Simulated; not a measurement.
**Li5SbO: one candidate of a structure search**

The task: take a trial cell of Li5SbO to zero force and stress.

Method: DFT PBE, scalar-relativistic, plane waves, PAW.

## (1) Starting point

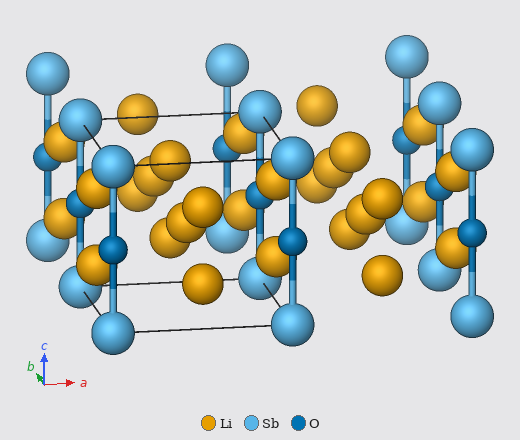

Start, viewed slightly off an axis; lithium amber, antimony blue, oxygen blue. 2×2×1 cells are drawn. Atoms on the faces are drawn again on the opposite ones.

Structure file:

```
CELL_PARAMETERS angstrom
4.86267 0.00000 0.00000
0.00000 4.86267 0.00000
0.00000 0.00000 4.59425
ATOMIC_POSITIONS crystal
Li 0.00000 0.50000 0.26945
Li 0.50000 0.00000 0.26945
Li 0.00000 0.50000 0.73055
Li 0.50000 0.00000 0.73055
Li 0.50000 0.50000 0.50000
Sb 0.00000 0.00000 0.00000
O 0.00000 0.00000 0.50000
```

Recipe of the guess: random cell by space group and Wyckoff sites (P4/mmm, No. 123). Lengths come from tabulated atomic sizes and are only a guess.

## (2) Probe: one point on a coarse mesh

File input.yaml:

```yaml
crystal:
  lattice:
    - [4.86266652, 0.0, 0.0]
    - [0.0, 4.86266652, 0.0]
    - [0.0, 0.0, 4.59425363]
  atoms:
    - { symbol: Li, position: [0.0, 0.5, 0.26945403] }
    - { symbol: Li, position: [0.5, 0.0, 0.26945403] }
    - { symbol: Li, position: [0.0, 0.5, 0.73054597] }
    - { symbol: Li, position: [0.5, 0.0, 0.73054597] }
    - { symbol: Li, position: [0.5, 0.5, 0.5] }
    - { symbol: Sb, position: [0.0, 0.0, 0.0] }
    - { symbol: O, position: [0.0, 0.0, 0.5] }
basis:
  ecutwfc: 420
kpoints:
  mp_grid: { grid: [4, 4, 4] }
hamiltonian:
  xc: pbe
scf:
  occupations: { method: gaussian, width: 0.1 }
  lower_state_search: "off"
output:
  forces: true
  stress: true
  eigenvalues: true
```

Run with:

```
$ dft run input.yaml --threads 1 --pin off --max-ram 2048MiB --backend cpu --events-out ev --progress --plain --runs-dir out
```

Standard output (excerpt; [...] marks lines left out):

```text
Warning: RAYON_NUM_THREADS=1 ignored (pool sized by the plan → 1); use --threads N
[...]
Pseudopotentials: kind: paw
Pseudopotential: Li, paw, valence charge 3, recommended cutoff 420 eV (normal), Li.paw
Pseudopotential: Sb, paw, valence charge 15, recommended cutoff 420 eV (normal), Sb.paw
Pseudopotential: O, paw, valence charge 6, recommended cutoff 420 eV (normal), O.paw
Functional definition: PBE
[...]
Crystal: 7 atoms, lattice volume = 108.634 Å³
Basis set: ecut = 420 eV, 2115 PW (Γ), exchange–correlation on 72×72×64 points (8 copies of the dense FFT grid, shifted against one another)
Bands: 25, of which v1, the nominal top of the filled ones, is band 18 counted from 1 (17 counted from 0)
Symmetry: 16 space group operations
Space group: P4/mmm (ITA 123), of the structure as read, at distance tolerance 4.8e-5 Å
k-points: 18 of 64
[...]
SCF iter   1: F=—  HF=-8073.916177 eV  |F-HF|=—  |Δ(HF+E_count)|=         —  Δρ=4.94e-3  dr2=9.70e-2  ethr=1.77e-3  ⟨swp⟩=6.9  Hψ=2279  notcnv=0
[...]
SCF iter   7: F=-8073.886722 eV  HF=-8073.886722 eV  |F-HF|=1.14e-8  |Δ(HF+E_count)|=   1.92e-7  Δρ=4.88e-6  dr2=2.35e-8  ethr=2.78e-10  ⟨swp⟩=8.0  Hψ=2046  notcnv=0
[...]
SCF converged after 7 iterations
Free energy (F): -8073.886722 eV
[...]
E sigma→0 (E₀):  -8073.884984 eV
Entropy (-TS):   -0.003477 eV (-0.497 meV/atom)
Fermi energy:    5.090259 eV
[...]
--- Forces (eV/Å), atoms counted from 1 ---
  atom   1  Li     0.00000000     0.00000000    -0.96886417
  atom   2  Li     0.00000000     0.00000000    -0.96886417
  atom   3  Li     0.00000000     0.00000000     0.96886417
  atom   4  Li     0.00000000     0.00000000     0.96886417
  atom   5  Li     0.00000000     0.00000000     0.00000000
  atom   6  Sb    -0.00000000    -0.00000000     0.00000000
  atom   7  O     -0.00000000     0.00000000     0.00000000
[...]
--- Stress (GPa, compression-positive) ---
       -0.398632       0.000000       0.000000
        0.000000      -0.398632       0.000000
        0.000000       0.000000      15.838138
  P = ⅓ Tr σ = 5.0136 GPa (50.136 kbar)
--- Band table (eV; the first three rows and the last of 18) ---
  k-point 0: bands = ["-42.2899", "-42.0670", "-42.0669", "-41.9384", "-41.9358", "-23.6625", "-23.6003", "-23.6003", "-23.4247", "-23.3943", "-12.9632", "-3.3571", "-0.7835", "0.5397", "0.5397", "3.5099", "4.5402", "4.5402", "7.2481", "7.3102", "7.3102", "7.7139", "7.7929", "8.4587"]
[...]
```

Wall time 2.7 s (1 thread of Arm Neoverse V2, shared host); peak memory 0.35 GiB.

The probe gives pressure 5.0 GPa, largest force 0.97 eV/Å, gap on this mesh none (metal). A guess like this is first relaxed loosely on the coarse mesh.

## (3) Rough relaxation on the coarse mesh

input.yaml, as its differences from that of step 2:

```diff
@@ -26 +26,6 @@
   eigenvalues: true
+relax:
+  adjacent_minimum: "off"
+  f_tol: 0.04
+  max_steps: 70
+  cell: { stress_tol: 0.4 }
```

Run with:

```
$ dft run input.yaml --threads 1 --pin off --max-ram 2048MiB --backend cpu --events-out ev --progress --plain --runs-dir out
```

Standard output:

```text
Warning: RAYON_NUM_THREADS=1 ignored (pool sized by the plan → 1); use --threads N
Engine: dft, aarch64-unknown-linux-gnu
[... 5 set-up lines as earlier in the session ...]
  parameter kappa = 0.804
  parameter beta = 0.06672455060314922
  exchange = pbe_x(kappa = kappa, mu = beta*pi^2/3)
  correlation = pbe_c(beta = beta)
Crystal: 7 atoms, lattice volume = 108.634 Å³
Basis set: ecut = 420 eV, 2115 PW (Γ), exchange–correlation on 72×72×64 points (8 copies of the dense FFT grid, shifted against one another)
Bands: 25, of which v1, the nominal top of the filled ones, is band 18 counted from 1 (17 counted from 0)
[... 2 set-up lines as earlier in the session ...]
k-points: 18 of 64
Non-local potential: Li, projectors of the file, l = 0: 3, l = 1: 2, l = 2: 1
Non-local potential: Sb, projectors of the file, l = 0: 2, l = 1: 2, l = 2: 2, l = 3: 2
Non-local potential: O, projectors of the file, l = 0: 2, l = 1: 2, l = 2: 1
PAW form: soft (Blöchl's): semilocal exchange-correlation on the pseudo side does not see the compensation charge
PAW one-centre angular grid: Li, 110 points (default); XC on 64 Gauss nodes
PAW one-centre angular grid: Sb, 590 points (default); XC on 64 Gauss nodes
PAW one-centre angular grid: O, 110 points (default); XC on 64 Gauss nodes
Initial density: superposition of atomic densities (neutral atoms: chi_scale 0, normalization atom), corrected by the library's trained network
Initial wavefunctions: pseudopotential atomic-orbital guess
Functional: x = pbe(κ = 0.804, μ = 0.2195149727645171), c = pbe(β = 0.06672455060314922)
SCF iter   1: F=—  HF=-8073.916177 eV  |F-HF|=—  |Δ(HF+E_count)|=         —  Δρ=4.94e-3  dr2=9.70e-2  ethr=1.77e-3  ⟨swp⟩=6.9  Hψ=2279  notcnv=0
preconditioner: auto → Resta (q_TF=auto, 2.270 Å⁻¹)  ε∞=4.8  [insulator: Δε(μ)=0.291 eV  Ē_g=6.803 eV  σ=0.100 eV  W_gap=0.79  n_scr=18 (ndim 8)  ℏωp=13.3 eV  f_vac=0.000  D(μ)=0.68/eV (n_scr^D=0)  ε∞_Penn≈4.8]
SCF iter   2: F=—  HF=-8073.896704 eV  |F-HF|=—  |Δ(HF+E_count)|=   1.95e-2  Δρ=2.86e-3  dr2=3.28e-2  ethr=2.69e-4  ⟨swp⟩=1.0  Hψ=594  notcnv=0  defer=2
SCF iter   3: F=—  HF=-8073.887067 eV  |F-HF|=—  |Δ(HF+E_count)|=   9.64e-3  Δρ=8.26e-4  dr2=8.64e-4  ethr=9.11e-5  ⟨swp⟩=2.1  Hψ=502  notcnv=0  defer=2
SCF iter   4: F=—  HF=-8073.886809 eV  |F-HF|=—  |Δ(HF+E_count)|=   2.58e-4  Δρ=2.95e-4  dr2=1.19e-4  ethr=2.40e-6  ⟨swp⟩=2.0  Hψ=653  notcnv=0  defer=2
SCF iter   5: F=—  HF=-8073.886790 eV  |F-HF|=—  |Δ(HF+E_count)|=   1.83e-5  Δρ=1.14e-4  dr2=1.01e-5  ethr=3.29e-7  ⟨swp⟩=2.0  Hψ=650  notcnv=0  defer=2
SCF iter   6: F=—  HF=-8073.886723 eV  |F-HF|=—  |Δ(HF+E_count)|=   6.76e-5  Δρ=2.95e-5  dr2=7.18e-7  ethr=2.80e-8  ⟨swp⟩=2.1  Hψ=659  notcnv=0  defer=9
SCF iter   7: F=-8073.886722 eV  HF=-8073.886722 eV  |F-HF|=1.15e-8  |Δ(HF+E_count)|=   1.92e-7  Δρ=4.88e-6  dr2=2.35e-8  ethr=2.78e-10  ⟨swp⟩=10.3  Hψ=2287  notcnv=0
SCF 1 converged in 7 iterations: F = -8073.886722 eV  dr2 = 2.35e-8
relax step   1: F+E_penalty+E_count = -8073.88672237 eV  Δ(F+E_penalty+E_count) = +0.000e0 eV  max|allowed force component| = 9.689e-1 eV/Å  Δτ_max = 0.0000 Å  P = +5.014 GPa  Ω = 108.634 Å³  (7 SCF iters, dr2 threshold 1.00e-7 eV, accepted)
Crystal: 7 atoms, lattice volume = 112.778 Å³
Basis set: ecut = 420 eV, 2189 PW (Γ), exchange–correlation on 72×72×64 points (8 copies of the dense FFT grid, shifted against one another)
Initial density: handed on by an earlier stage of this run
Initial wavefunctions: those handed on with the density
iter 1 solved again at ethr=1.18e-4 eV; its pass at ethr=3.10e-3 eV (dr2=4.24e-2 eV) is discarded
SCF iter   1: F=—  HF=-8074.430782 eV  |F-HF|=—  |Δ(HF+E_count)|=         —  Δρ=4.61e-3  dr2=4.28e-2  ethr=1.18e-4  ⟨swp⟩=1.4  Hψ=2761  notcnv=0
preconditioner: auto → Resta (q_TF=auto, 2.255 Å⁻¹)  ε∞=4.9  [insulator: Δε(μ)=0.169 eV  Ē_g=6.638 eV  σ=0.100 eV  W_gap=0.77  n_scr=26 (ndim 8)  ℏωp=13.1 eV  f_vac=0.000  D(μ)=0.70/eV (n_scr^D=0)  ε∞_Penn≈4.9]
SCF iter   2: F=—  HF=-8074.422409 eV  |F-HF|=—  |Δ(HF+E_count)|=   8.37e-3  Δρ=2.47e-3  dr2=1.44e-2  ethr=1.18e-4  ⟨swp⟩=1.0  Hψ=450  notcnv=0
SCF iter   3: F=—  HF=-8074.418750 eV  |F-HF|=—  |Δ(HF+E_count)|=   3.66e-3  Δρ=3.18e-4  dr2=1.04e-4  ethr=4.00e-5  ⟨swp⟩=2.0  Hψ=554  notcnv=0
SCF iter   4: F=—  HF=-8074.418725 eV  |F-HF|=—  |Δ(HF+E_count)|=   2.51e-5  Δρ=7.58e-5  dr2=1.46e-5  ethr=2.89e-7  ⟨swp⟩=2.0  Hψ=580  notcnv=0
iter 5 did not close the SCF: its close was put off for the readings that it lacked (scf_convergence_deferred on its scf_iter line)
SCF iter   5: F=-8074.418723 eV  HF=-8074.418723 eV  |F-HF|=7.02e-8  |Δ(HF+E_count)|=   2.25e-6  Δρ=1.33e-5  dr2=2.70e-7  ethr=4.06e-8  ⟨swp⟩=2.5  Hψ=561  notcnv=0
SCF iter   6: F=-8074.418723 eV  HF=-8074.418723 eV  |F-HF|=1.44e-8  |Δ(HF+E_count)|=   7.15e-9  Δρ=4.54e-6  dr2=3.01e-8  ethr=7.49e-10  ⟨swp⟩=3.9  Hψ=1910  notcnv=0
SCF 2 converged in 6 iterations: F = -8074.418723 eV  dr2 = 3.01e-8
relax step   2: F+E_penalty+E_count = -8074.41872269 eV  Δ(F+E_penalty+E_count) = -5.320e-1 eV  max|allowed force component| = 5.296e-1 eV/Å  Δτ_max = 0.0386 Å  P = +2.626 GPa  Ω = 112.778 Å³  energy of the carried Pulay correction = -3.112e-3 eV  (6 SCF iters, dr2 threshold 7.00e-7 eV, accepted)
Crystal: 7 atoms, lattice volume = 115.054 Å³
Basis set: ecut = 420 eV, 2233 PW (Γ), exchange–correlation on 72×72×64 points (8 copies of the dense FFT grid, shifted against one another)
iter 1 solved again at ethr=1.16e-4 eV; its pass at ethr=3.10e-3 eV (dr2=4.17e-2 eV) is discarded
SCF iter   1: F=—  HF=-8074.738150 eV  |F-HF|=—  |Δ(HF+E_count)|=         —  Δρ=4.97e-3  dr2=4.16e-2  ethr=1.16e-4  ⟨swp⟩=1.6  Hψ=2668  notcnv=0
preconditioner: auto → Kerker (q_TF=auto, 2.248 Å⁻¹)  [metal: Δε(μ)=0.051 eV  Ē_g=6.544 eV  σ=0.100 eV  W_gap=0.28  n_scr=26 (ndim 8)  ℏωp=13.0 eV  f_vac=0.000  D(μ)=1.32/eV (n_scr^D=6)]
SCF iter   2: F=—  HF=-8074.733179 eV  |F-HF|=—  |Δ(HF+E_count)|=   4.97e-3  Δρ=2.79e-3  dr2=1.94e-2  ethr=1.15e-4  ⟨swp⟩=1.0  Hψ=450  notcnv=0
SCF iter   3: F=—  HF=-8074.728357 eV  |F-HF|=—  |Δ(HF+E_count)|=   4.82e-3  Δρ=5.31e-4  dr2=1.18e-3  ethr=5.39e-5  ⟨swp⟩=2.1  Hψ=522  notcnv=0
SCF iter   4: F=—  HF=-8074.728057 eV  |F-HF|=—  |Δ(HF+E_count)|=   3.00e-4  Δρ=1.86e-4  dr2=8.97e-5  ethr=3.27e-6  ⟨swp⟩=2.1  Hψ=552  notcnv=0
SCF iter   5: F=—  HF=-8074.728181 eV  |F-HF|=—  |Δ(HF+E_count)|=   1.24e-4  Δρ=5.27e-5  dr2=8.09e-6  ethr=2.49e-7  ⟨swp⟩=2.1  Hψ=536  notcnv=0
SCF iter   6: F=—  HF=-8074.728179 eV  |F-HF|=—  |Δ(HF+E_count)|=   2.68e-6  Δρ=1.73e-5  dr2=7.06e-7  ethr=2.25e-8  ⟨swp⟩=2.3  Hψ=708  notcnv=0
SCF iter   7: F=-8074.728178 eV  HF=-8074.728178 eV  |F-HF|=2.97e-8  |Δ(HF+E_count)|=   1.18e-7  Δρ=5.81e-6  dr2=8.72e-8  ethr=1.94e-9  ⟨swp⟩=5.6  Hψ=1807  notcnv=0
SCF 3 converged in 7 iterations: F = -8074.728178 eV  dr2 = 8.72e-8
relax step   3: F+E_penalty+E_count = -8074.72817845 eV  Δ(F+E_penalty+E_count) = -3.095e-1 eV  max|allowed force component| = 1.218e-1 eV/Å  Δτ_max = 0.0474 Å  P = +1.419 GPa  Ω = 115.054 Å³  energy of the carried Pulay correction = -4.772e-3 eV  (7 SCF iters, dr2 threshold 7.00e-7 eV, accepted)
[... 11 lines left out ...]
relax step   4: F+E_penalty+E_count = -8074.84060098 eV  Δ(F+E_penalty+E_count) = -1.124e-1 eV  max|allowed force component| = 1.422e-2 eV/Å  Δτ_max = 0.0150 Å  P = +0.376 GPa  Ω = 117.369 Å³  energy of the carried Pulay correction = -6.427e-3 eV  (6 SCF iters, dr2 threshold 7.00e-7 eV, accepted)
[... 12 lines left out ...]
relax step   5: F+E_penalty+E_count = -8074.85798559 eV  Δ(F+E_penalty+E_count) = -1.738e-2 eV  max|allowed force component| = 5.826e-3 eV/Å  Δτ_max = 0.0034 Å  P = +0.055 GPa  Ω = 117.879 Å³  energy of the carried Pulay correction = -6.787e-3 eV  (6 SCF iters, dr2 threshold 7.00e-7 eV, accepted)
[... 11 lines left out ...]
relax step   6: F+E_penalty+E_count = -8074.90560029 eV  Δ(F+E_penalty+E_count) = -4.761e-2 eV  max|allowed force component| = 6.521e-3 eV/Å  Δτ_max = 0.0000 Å  P = +0.542 GPa  Ω = 117.879 Å³  stress off target by 1.59e0 GPa  SCF on the basis re-selected at this cell (its energy is not comparable with the rows above)  (6 SCF iters)
[... 13 lines left out ...]
relax step   7: F+E_penalty+E_count = -8074.92477416 eV  Δ(F+E_penalty+E_count) = -1.917e-2 eV  max|allowed force component| = 3.725e-3 eV/Å  Δτ_max = 0.0010 Å  P = +0.212 GPa  Ω = 118.993 Å³  energy of the carried Pulay correction = -7.272e-4 eV  (6 SCF iters, dr2 threshold 7.00e-7 eV, accepted)
[... 12 lines left out ...]
relax step   8: F+E_penalty+E_count = -8074.92581966 eV  Δ(F+E_penalty+E_count) = -1.045e-3 eV  max|allowed force component| = 6.674e-3 eV/Å  Δτ_max = 0.0033 Å  P = -0.071 GPa  Ω = 120.124 Å³  energy of the carried Pulay correction = -1.567e-3 eV  (6 SCF iters, dr2 threshold 5.93e-7 eV, accepted)
Basis set: ecut = 420 eV, 2347 PW (Γ), exchange–correlation on 64×64×80 points (8 copies of the dense FFT grid, shifted against one another)
iter 1 solved again at ethr=4.34e-7 eV; its pass at ethr=3.10e-3 eV (dr2=1.56e-4 eV) is discarded
SCF iter   1: F=—  HF=-8074.928089 eV  |F-HF|=—  |Δ(HF+E_count)|=         —  Δρ=1.97e-4  dr2=5.15e-6  ethr=4.34e-7  ⟨swp⟩=2.8  Hψ=3306  notcnv=0
preconditioner: auto → Resta (q_TF=auto, 2.232 Å⁻¹)  ε∞=5.0  [insulator: Δε(μ)=0.145 eV  Ē_g=6.326 eV  σ=0.100 eV  W_gap=0.70  n_scr=26 (ndim 8)  ℏωp=12.7 eV  f_vac=0.000  D(μ)=0.90/eV (n_scr^D=2)  ε∞_Penn≈5.0]
SCF iter   2: F=—  HF=-8074.928207 eV  |F-HF|=—  |Δ(HF+E_count)|=   1.19e-4  Δρ=9.63e-5  dr2=8.51e-7  ethr=1.43e-8  ⟨swp⟩=2.0  Hψ=599  notcnv=0
SCF iter   3: F=—  HF=-8074.928263 eV  |F-HF|=—  |Δ(HF+E_count)|=   5.54e-5  Δρ=1.23e-5  dr2=2.66e-8  ethr=2.36e-9  ⟨swp⟩=2.2  Hψ=686  notcnv=0
iter 4 did not close the SCF: its close was put off for the readings that it lacked (scf_convergence_deferred on its scf_iter line)
SCF iter   4: F=-8074.928264 eV  HF=-8074.928264 eV  |F-HF|=2.13e-10  |Δ(HF+E_count)|=   7.79e-7  Δρ=1.12e-6  dr2=2.57e-9  ethr=7.38e-11  ⟨swp⟩=2.1  Hψ=623  notcnv=0
iter 5 did not close the SCF: its close was put off for the readings that it lacked (scf_convergence_deferred on its scf_iter line)
SCF iter   5: F=-8074.928264 eV  HF=-8074.928264 eV  |F-HF|=1.14e-10  |Δ(HF+E_count)|=  5.42e-10  Δρ=3.14e-7  dr2=1.98e-10  ethr=7.14e-12  ⟨swp⟩=2.3  Hψ=623  notcnv=0
SCF iter   6: F=-8074.928264 eV  HF=-8074.928264 eV  |F-HF|=7.28e-12  |Δ(HF+E_count)|=  3.37e-11  Δρ=9.68e-8  dr2=1.78e-11  ethr=1.00e-12  ⟨swp⟩=2.1  Hψ=1223  notcnv=0
SCF 9 converged in 6 iterations: F = -8074.928264 eV  dr2 = 1.78e-11
relax step   9: F+E_penalty+E_count = -8074.92826362 eV  Δ(F+E_penalty+E_count) = -2.444e-3 eV  max|allowed force component| = 6.749e-3 eV/Å  Δτ_max = 0.0000 Å  P = -0.061 GPa  Ω = 120.124 Å³  stress off target by 9.81e-2 GPa  SCF on the basis re-selected at this cell (its energy is not comparable with the rows above)  (6 SCF iters)
basis re-selected at this cell: Δ(F+E_penalty+E_count) = -2.444e-3 eV, ΔP = +0.010 GPa vs the last step (what re-selecting the basis moved, of the pressure what is left beyond the Pulay correction that the steps carried, after the strain that the cell walked since its last selection, with what the two solves' SCF thresholds leave and, on support functions, any second-order correction that the steps lacked; it is no measure of the basis error at this ecutwfc). The dense FFT grid was sized anew with the basis: this SCF ran on 32×32×40 points, the steps before it on 32×32×36, so part of this shift can come from that change (see relax.cell in the input reference). This SCF's stress stands 9.81e-2 GPa from its target on what of the cell is left free (relax.cell.stress_tol is 4.00e-1 GPa) and its largest allowed force component is 6.75e-3 eV/Å (relax.f_tol is 4.00e-2 eV/Å): within both
SCF converged after 6 iterations
Free energy (F): -8074.928264 eV
Harris-Foulkes:  -8074.928264 eV  (|F-HF|=7.28e-12)
Internal energy: -8074.923757 eV  (E = F + TS)
E sigma→0 (E₀):  -8074.926010 eV
Entropy (-TS):   -0.004506 eV (-0.644 meV/atom)
Fermi energy:    4.123153 eV
--- Per-component energies (eV) ---
  E_band       = -685.557116
  E_kinetic    = 486.145605
  E_local      = -3124.124475  (includes V_loc(G=0)·N_el)
  E_nonlocal   = 244.919525
  E_hartree    = 1279.203417
  E_xc         = -264.305375
  E_vxc        = -257.484095  (∫ρ·V_xc dr)
  E_paw        = -4837.863674  (= ΣΔE_a)
  E_vpaw       = -593.422765  (= ΣTr[D̂ρ^β])
  E_aug_tail   = 0.002271  (compensation charges beyond the density's cutoff)
  E_ewald      = -1858.901052
  E_smearing   = -0.004506  (= −TS)
  E_closure    = -0.000000  (closes the sum)
  Σ components = -8074.928264   (vs F -8074.928264, Δ=0.00e0)
--- Forces (eV/Å), atoms counted from 1 ---
  atom   1  Li     0.00000000     0.00000000     0.00674891
  atom   2  Li     0.00000000     0.00000000     0.00674891
  atom   3  Li     0.00000000     0.00000000    -0.00674891
  atom   4  Li     0.00000000     0.00000000    -0.00674891
  atom   5  Li    -0.00000000    -0.00000000     0.00000000
  atom   6  Sb     0.00000000     0.00000000     0.00000000
  atom   7  O      0.00000000     0.00000000     0.00000000
  max |Σ_I F_I| component: 6.31e-30 eV/Å
--- Stress (GPa, compression-positive) ---
       -0.098119       0.000000       0.000000
        0.000000      -0.098119       0.000000
        0.000000       0.000000       0.012233
  P = ⅓ Tr σ = -0.0613 GPa (-0.613 kbar)
--- Band table (eV; the first three rows and the last of 18) ---
  k-point 0: bands = ["-43.6436", "-42.5097", "-42.5040", "-42.4934", "-42.4879", "-24.3832", "-24.3555", "-24.3555", "-24.1839", "-24.1542", "-12.9142", "-4.8821", "-0.1402", "0.8701", "0.8701", "2.8419", "3.3107", "3.3107", "5.0004", "6.2352", "7.4073", "7.4540", "7.4540", "7.7644", "8.0845"]
  k-point 1: bands = ["-43.6436", "-42.5074", "-42.5017", "-42.4956", "-42.4902", "-24.3829", "-24.3555", "-24.3555", "-24.1839", "-24.1542", "-12.9104", "-5.0440", "0.4931", "1.0273", "1.0273", "2.7420", "2.9980", "2.9980", "4.4436", "6.1901", "6.9637", "6.9637", "7.4114", "8.0865", "8.1074"]
  k-point 2: bands = ["-43.6436", "-42.5032", "-42.4999", "-42.4974", "-42.4946", "-24.3825", "-24.3556", "-24.3556", "-24.1839", "-24.1542", "-12.9066", "-5.1883", "1.2409", "1.2409", "1.7369", "1.8814", "2.6363", "2.6363", "4.7965", "5.0015", "6.7795", "6.7795", "7.4155", "8.0886", "9.4678"]
  k-point 17: bands = ["-43.6432", "-42.5001", "-42.5001", "-42.4975", "-42.4975", "-24.3814", "-24.3547", "-24.3547", "-24.1822", "-24.1551", "-12.8935", "-4.8445", "0.8093", "0.8093", "1.5212", "1.5212", "1.9287", "3.0391", "3.4675", "3.7965", "6.1796", "6.1796", "11.4875", "11.5269", "11.5269"]
--- Relaxed structure (7 steps of the walk, 7 accepted, 2 SCFs on fresh bases) ---
  F+E_penalty+E_count = -8074.92826362 eV   max|allowed force component| = 6.749e-3 eV/Å   (the final SCF, on the basis selected at the relaxed cell)
  cell:  # Å, volume = 120.1236 Å³
    - [4.631648825360532, -4.906822343572757e-35, 0.0]
    - [-4.416140109215481e-34, 4.631648825360532, 0.0]
    - [0.0, 0.0, 5.599602918829338]
  atoms:
    - { symbol: Li, position: [2.438880334485166e-34, 0.49999999999999994, 0.246253289000548] }
    - { symbol: Li, position: [0.49999999999999994, -4.6999515451484663e-35, 0.246253289000548] }
    - { symbol: Li, position: [4.145361683184498e-34, 0.49999999999999994, 0.7537467109994518] }
    - { symbol: Li, position: [0.49999999999999994, -2.735099946918047e-35, 0.7537467109994518] }
    - { symbol: Li, position: [0.49999999999999994, 0.49999999999999994, 0.49999999999999994] }
    - { symbol: Sb, position: [-8.193696386433885e-35, -6.223871879209068e-35, -9.439637075374128e-20] }
    - { symbol: O, position: [-1.162058322901686e-34, 7.646123851606451e-35, 0.49999999999999994] }
```

It took 25 s on 1 thread of Arm Neoverse V2, shared host; peak memory 0.38 GiB.

The steps of the relaxation:

| step | energy from step 1 (eV/cell) | largest force component (eV/Å) | pressure (GPa) | volume (Å³) |
| --- | --- | --- | --- | --- |
| 1 | 0.0000 | 0.9689 | 5.01 | 108.63 |
| 2 | -0.5320 | 0.5296 | 2.63 | 112.78 |
| 3 | -0.8415 | 0.1218 | 1.42 | 115.05 |
| 4 | -0.9539 | 0.0142 | 0.38 | 117.37 |
| 5 | -0.9713 | 0.0058 | 0.05 | 117.88 |
| 6 | -1.0189 | 0.0065 | 0.54 | 117.88 |
| 7 | -1.0381 | 0.0037 | 0.21 | 118.99 |
| 8 | -1.0391 | 0.0067 | -0.07 | 120.12 |
| 9 | -1.0415 | 0.0067 | -0.06 | 120.12 |

Step 1 is the start. Steps 6, 9 each repeat the geometry before them on a plane-wave basis chosen anew, so the energy can jump there without any move.

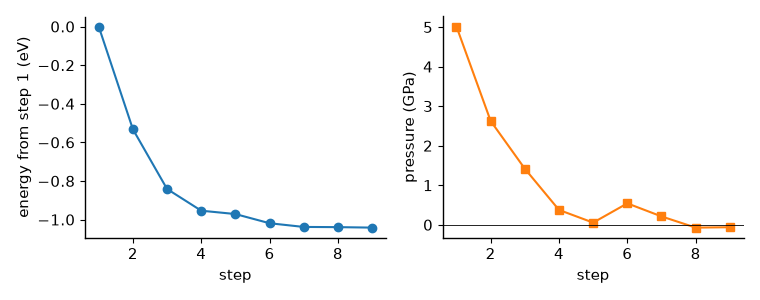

Energy and pressure along the relaxation.

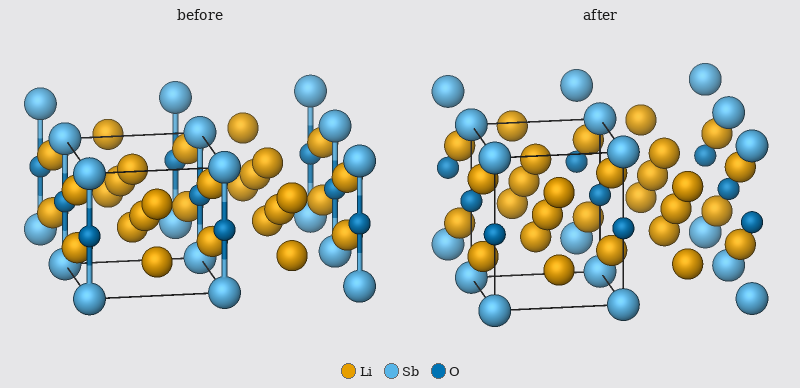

The structure before (left) and after (right) the relaxation, drawn at the same scale.

|  | before | after | change |
| --- | --- | --- | --- |
| a (Å) | 4.863 | 4.632 | -4.8 % |
| b (Å) | 4.863 | 4.632 | -4.8 % |
| c (Å) | 4.594 | 5.600 | +21.9 % |
| volume (Å³/atom) | 15.52 | 17.16 | +10.6 % |
| shortest distance (Å) | 2.118 | 2.695 | +27.2 % |
| space group (0.01 Å) | P4/mmm | P4/mmm | same |

Forces and stress were held to the start's 16 operations: a distortion of lower symmetry was not tested.

(Part 1 of 2 ends here.)
